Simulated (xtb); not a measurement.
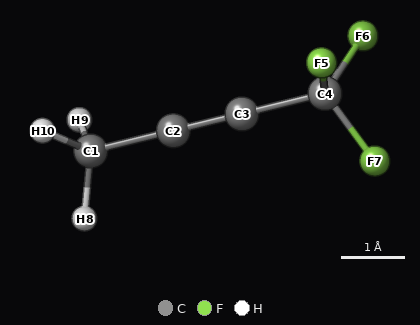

Fig. 1: The input geometry (ball-and-stick view, seen at a tilt; atoms are numbered from 1 in the order of the input). Bond lengths as drawn: C–C 1.20 to 1.45 Å, C–F 1.34 Å and C–H 1.09 Å.

## Run report: C₄H₃F₃, geometry relaxation (part 1 of 2)

System: C₄H₃F₃.
Method: GFN2-xTB (xtb 6.7.1 later snapshot).

The geometry comes from this level: PBE0-D4/def2-TZVP.

## Input (start.xyz)
```
10
C4H3F3
C      0.619800    -1.556900     1.244800
C      0.194600    -0.479100     0.380100
C     -0.159100     0.414300    -0.336800
C     -0.584700     1.499700    -1.206600
F      0.461500     2.155500    -1.722900
F     -1.329600     2.395300    -0.547500
F     -1.317800     1.050100    -2.232100
H      0.341200    -2.523600     0.819300
H      0.153100    -1.467200     2.228400
H      1.704100    -1.539200     1.376200
```

## File .CHRG
```
0
```

## File .UHF
```
0
```

Run on 1 thread of Arm Neoverse N1, 24 GiB of memory available, shared host.

Run as:
```bash
xtb start.xyz --opt vtight --parallel 1 | tee run.log
```

## The program's output
```
* xtb version 6.7.1
   ID    Z sym.   atoms
    1    6 C      1-4
    2    9 F      5-7
    3    1 H      8-10

           -------------------------------------------------
          |                Calculation Setup                |
           -------------------------------------------------

          program call               : xtb start.xyz --opt vtight --parallel 1
          coordinate file            : start.xyz
          omp threads                :                     1

           -------------------------------------------------
          |                 G F N 2 - x T B                 |
           -------------------------------------------------

      * Hamiltonian:
        H0-scaling (s, p, d)           1.850000    2.230000    2.230000
        zeta-weighting                 0.500000
      * Dispersion:
        s8                             2.700000
        a1                             0.520000
        a2                             5.000000
        s9                             5.000000
      * Repulsion:
        kExp                           1.500000    1.000000
        rExp                           1.000000
      * Coulomb:
        alpha                          2.000000
        third order                    shell-resolved
        anisotropic                    true
        a3                             3.000000
        a5                             4.000000
        cn-shift                       1.200000
        cn-exp                         4.000000
        max-rad                        5.000000

          ...................................................
          :                      SETUP                      :
          :.................................................:
          :  # basis functions                  31          :
          :  # atomic orbitals                  31          :
          :  # shells                           17          :
          :  # electrons                        40          :
          :  max. iterations                   250          :
          :  Hamiltonian                  GFN2-xTB          :
          :  restarted?                      false          :
          :  GBSA solvation                  false          :
          :  PC potential                    false          :
          :  electronic temp.          300.0000000     K    :
          :  accuracy                    1.0000000          :
          :  -> integral cutoff          0.2500000E+02      :
          :  -> integral neglect         0.1000000E-07      :
          :  -> SCF convergence          0.1000000E-05 Eh   :
          :  -> wf. convergence          0.1000000E-03 e    :
          :  Broyden damping             0.4000000          :
          :  net charge                          0          :
          :  unpaired electrons                  0          :
          ...................................................

 iter      E             dE          RMSdq      gap      omega  full diag
   1    -24.4184699 -0.244185E+02  0.591E+00    6.93       0.0  T
   2    -24.4666228 -0.481528E-01  0.336E+00    6.76       1.0  T
   3    -24.4554135  0.112092E-01  0.193E+00    6.77       1.0  T
   4    -24.4605455 -0.513194E-02  0.103E+00    6.62       1.0  T
   5    -24.4723192 -0.117737E-01  0.119E-01    6.63       1.0  T
   6    -24.4723621 -0.428653E-04  0.294E-02    6.64       1.1  T
   7    -24.4723628 -0.679411E-06  0.847E-03    6.64       3.7  T
   8    -24.4723628 -0.121917E-07  0.326E-03    6.64       9.7  T
   9    -24.4723628 -0.139175E-07  0.491E-04    6.64      64.4  T
  10    -24.4723628 -0.848601E-09  0.215E-04    6.64     147.2  T

   *** convergence criteria satisfied after 10 iterations ***

         #    Occupation            Energy/Eh            Energy/eV
      -------------------------------------------------------------
         1        2.0000           -0.8765180             -23.8513
       ...           ...                  ...                  ...
        14        2.0000           -0.5302831             -14.4297
        15        2.0000           -0.5302808             -14.4297
        16        2.0000           -0.5258380             -14.3088
        17        2.0000           -0.5258331             -14.3086
        18        2.0000           -0.4989478             -13.5771
        19        2.0000           -0.4564256             -12.4200
        20        2.0000           -0.4564237             -12.4199 (HOMO)
        21                         -0.2124164              -5.7801 (LUMO)
        22                         -0.2124148              -5.7801
        23                         -0.0043062              -0.1172
        24                          0.1155905               3.1454
        25                          0.1156637               3.1474
       ...                                ...                  ...
        31                          1.3598663              37.0038
      -------------------------------------------------------------
                  HL-Gap            0.2440073 Eh            6.6398 eV
             Fermi-level           -0.3344200 Eh           -9.1000 eV

 SCC (total)                   0 d,  0 h,  0 min,  0.007 sec
 SCC setup                      ...        0 min,  0.000 sec (  1.309%)
 Dispersion                     ...        0 min,  0.000 sec (  0.781%)
 classical contributions        ...        0 min,  0.000 sec (  0.140%)
 integral evaluation            ...        0 min,  0.001 sec ( 13.227%)
 iterations                     ...        0 min,  0.004 sec ( 52.611%)
 molecular gradient             ...        0 min,  0.002 sec ( 29.923%)
 printout                       ...        0 min,  0.000 sec (  1.794%)

         :::::::::::::::::::::::::::::::::::::::::::::::::::::
         ::                     SUMMARY                     ::
         :::::::::::::::::::::::::::::::::::::::::::::::::::::
         :: total energy             -24.232346070165 Eh    ::
         :: gradient norm              0.017410607384 Eh/a0 ::
         :: HOMO-LUMO gap              6.639776776417 eV    ::
         ::.................................................::
         :: SCC energy               -24.472360986280 Eh    ::
         :: -> isotropic ES            0.045480823162 Eh    ::
         :: -> anisotropic ES          0.001063139706 Eh    ::
         :: -> anisotropic XC         -0.012225655687 Eh    ::
         :: -> dispersion             -0.004669710781 Eh    ::
         :: repulsion energy           0.240014916115 Eh    ::
         :: add. restraining           0.000000000000 Eh    ::
         :: total charge              -0.000000000000 e     ::
         :::::::::::::::::::::::::::::::::::::::::::::::::::::

      -----------------------------------------------------------
     |                   =====================                   |
     |                        A N C O P T                        |
     |                   =====================                   |
     |               Approximate Normal Coordinate               |
     |                Rational Function Optimizer                |
      -----------------------------------------------------------

          ...................................................
          :                      SETUP                      :
          :.................................................:
          :   optimization level         verytight          :
          :   max. optcycles                   200          :
          :   ANC micro-cycles                  20          :
          :   degrees of freedom                24          :
          :.................................................:
          :   RF solver                   davidson          :
          :   write xtbopt.log                true          :
          :   linear?                        false          :
          :   energy convergence         0.1000000E-06 Eh   :
          :   grad. convergence          0.2000000E-03 Eh/α :
          :   maximum RF displ.          1.0000000          :
          :   Hlow (freq-cutoff)         0.1000000E-01      :
          :   Hmax (freq-cutoff)         5.0000000          :
          :   S6 in model hess.         20.0000000          :
          ...................................................

generating ANC from exact Hessian ...
Using Lindh-Hessian (1995)
 Shifting diagonal of input Hessian by    8.6090894205523120E-003
 Lowest  eigenvalues of input Hessian
    0.000000    0.000000    0.000000    0.000000    0.000000    0.000000
    0.010000    0.010515    0.020453    0.029892    0.065747    0.073369
    0.111225    0.118926    0.129746    0.166516    0.186883    0.200072
 Highest eigenvalues
    1.095458    1.164667    1.469275    1.726845    1.776915    2.591307

........................................................................
.............................. CYCLE    1 ..............................
........................................................................

 iter      E             dE          RMSdq      gap      omega  full diag
   1    -24.4723628 -0.244724E+02  0.186E-05    6.64       0.0  T
   2    -24.4723628 -0.104095E-11  0.973E-06    6.64    3251.3  T
   3    -24.4723628 -0.319744E-13  0.515E-06    6.64    6141.1  T
     SCC iter.                  ...        0 min,  0.001 sec
     gradient                   ...        0 min,  0.002 sec
 * total energy  :   -24.2323461 Eh     change       -0.5541168E-10 Eh
   gradient norm :     0.0174087 Eh/α   predicted     0.0000000E+00 (-100.00%)
   displ. norm   :     0.0507880 α      lambda       -0.5569544E-03
   maximum displ.:     0.0325428 α      in ANC's #5, #12, #15, ...

........................................................................
.............................. CYCLE    2 ..............................
........................................................................

 iter      E             dE          RMSdq      gap      omega  full diag
   1    -24.4733926 -0.244734E+02  0.827E-02    6.62       0.0  T
   2    -24.4733798  0.127699E-04  0.818E-02    6.62       1.0  T
   3    -24.4734165 -0.367066E-04  0.373E-02    6.62       1.0  T
   4    -24.4734176 -0.107035E-05  0.510E-03    6.62       6.2  T
   5    -24.4734177 -0.566891E-07  0.277E-03    6.62      11.4  T
   6    -24.4734177 -0.196161E-07  0.414E-04    6.62      76.4  T
   7    -24.4734177 -0.298673E-09  0.140E-04    6.62     225.8  T
     SCC iter.                  ...        0 min,  0.002 sec
     gradient                   ...        0 min,  0.002 sec
 * total energy  :   -24.2326992 Eh     change       -0.3531235E-03 Eh
   gradient norm :     0.0072917 Eh/α   predicted    -0.2791945E-03 ( -20.94%)
   displ. norm   :     0.0174292 α      lambda       -0.7772101E-04
   maximum displ.:     0.0097765 α      in ANC's #12, #5, #15, ...

........................................................................
.............................. CYCLE    3 ..............................
........................................................................

 iter      E             dE          RMSdq      gap      omega  full diag
   1    -24.4740173 -0.244740E+02  0.301E-02    6.61       0.0  T
   2    -24.4740156  0.167424E-05  0.310E-02    6.61       1.0  T
   3    -24.4740220 -0.634942E-05  0.133E-02    6.61       2.4  T
   4    -24.4740221 -0.915878E-07  0.314E-03    6.61      10.1  T
   5    -24.4740221 -0.276171E-07  0.129E-03    6.61      24.5  T
   6    -24.4740221 -0.391731E-08  0.300E-04    6.61     105.3  T
   7    -24.4740221 -0.145896E-09  0.580E-05    6.61     545.5  T
     SCC iter.                  ...        0 min,  0.002 sec
     gradient                   ...        0 min,  0.002 sec
 * total energy  :   -24.2327431 Eh     change       -0.4392808E-04 Eh
   gradient norm :     0.0025934 Eh/α   predicted    -0.3887142E-04 ( -11.51%)
   displ. norm   :     0.0026643 α      lambda       -0.6220091E-05
   maximum displ.:     0.0023140 α      in ANC's #21, #5, #24, ...

........................................................................
.............................. CYCLE    4 ..............................
........................................................................

 iter      E             dE          RMSdq      gap      omega  full diag
   1    -24.4739289 -0.244739E+02  0.547E-03    6.61       0.0  T
   2    -24.4739289 -0.351185E-07  0.413E-03    6.61       7.7  T
   3    -24.4739290 -0.838522E-07  0.299E-03    6.61      10.6  T
   4    -24.4739290 -0.293541E-07  0.838E-04    6.61      37.7  T
   5    -24.4739290 -0.108645E-08  0.218E-04    6.61     145.4  T
     SCC iter.                  ...        0 min,  0.002 sec
     gradient                   ...        0 min,  0.002 sec
 * total energy  :   -24.2327471 Eh     change       -0.3996480E-05 Eh
   gradient norm :     0.0008053 Eh/α   predicted    -0.3110038E-05 ( -22.18%)
   displ. norm   :     0.0026294 α      lambda       -0.1083780E-05
   maximum displ.:     0.0013596 α      in ANC's #21, #12, #5, ...

........................................................................
.............................. CYCLE    5 ..............................
........................................................................

 iter      E             dE          RMSdq      gap      omega  full diag
   1    -24.4738393 -0.244738E+02  0.465E-03    6.61       0.0  T
   2    -24.4738393 -0.258537E-07  0.287E-03    6.61      11.0  T
   3    -24.4738393 -0.458297E-09  0.820E-04    6.61      38.5  T
   4    -24.4738393 -0.779998E-09  0.224E-04    6.61     141.3  T
     SCC iter.                  ...        0 min,  0.002 sec
     gradient                   ...        0 min,  0.002 sec
 * total energy  :   -24.2327476 Eh     change       -0.4824339E-06 Eh
   gradient norm :     0.0003988 Eh/α   predicted    -0.5402247E-06 (  11.98%)
   displ. norm   :     0.0008279 α      lambda       -0.1497227E-06
   maximum displ.:     0.0004810 α      in ANC's #21, #2, #3, ...

........................................................................
.............................. CYCLE    6 ..............................
........................................................................

 iter      E             dE          RMSdq      gap      omega  full diag
   1    -24.4738432 -0.244738E+02  0.146E-03    6.61       0.0  T
   2    -24.4738432 -0.296049E-08  0.958E-04    6.61      33.0  T
   3    -24.4738432  0.163656E-08  0.510E-04    6.61      62.0  T
     SCC iter.                  ...        0 min,  0.001 sec
     gradient                   ...        0 min,  0.002 sec
 * total energy  :   -24.2327477 Eh     change       -0.1105603E-06 Eh
   gradient norm :     0.0000578 Eh/α   predicted    -0.7383517E-07 ( -33.22%)
   displ. norm   :     0.0006702 α      lambda       -0.1257091E-07
   maximum displ.:     0.0003759 α      in ANC's #4, #2, #1, ...

........................................................................
.............................. CYCLE    7 ..............................
........................................................................

 iter      E             dE          RMSdq      gap      omega  full diag
   1    -24.4738540 -0.244739E+02  0.134E-03    6.61       0.0  T
   2    -24.4738540  0.779394E-10  0.791E-04    6.61      40.0  T
   3    -24.4738540  0.327882E-08  0.597E-04    6.61      53.0  T
     SCC iter.                  ...        0 min,  0.001 sec
     gradient                   ...        0 min,  0.002 sec
 * total energy  :   -24.2327477 Eh     change       -0.6828305E-08 Eh
   gradient norm :     0.0000532 Eh/α   predicted    -0.4881158E-08 ( -28.52%)
   displ. norm   :     0.0011602 α      lambda       -0.1473747E-07
   maximum displ.:     0.0007527 α      in ANC's #1, #4, #3, ...

   *** GEOMETRY OPTIMIZATION CONVERGED AFTER 7 ITERATIONS ***

------------------------------------------------------------------------
 total energy gain   :        -0.0004016 Eh       -0.2520 kcal/mol
 total RMSD          :         0.0211020 a0        0.0112 Å
 total power (kW/mol):        -0.1506467 (step)  -29.9315 (real)
```

Timing: the xtb run behind this (10 atoms in its input) took 0.07 s of wall time on one thread of Arm Neoverse N1. The machine was shared with other jobs, which can slow a run.
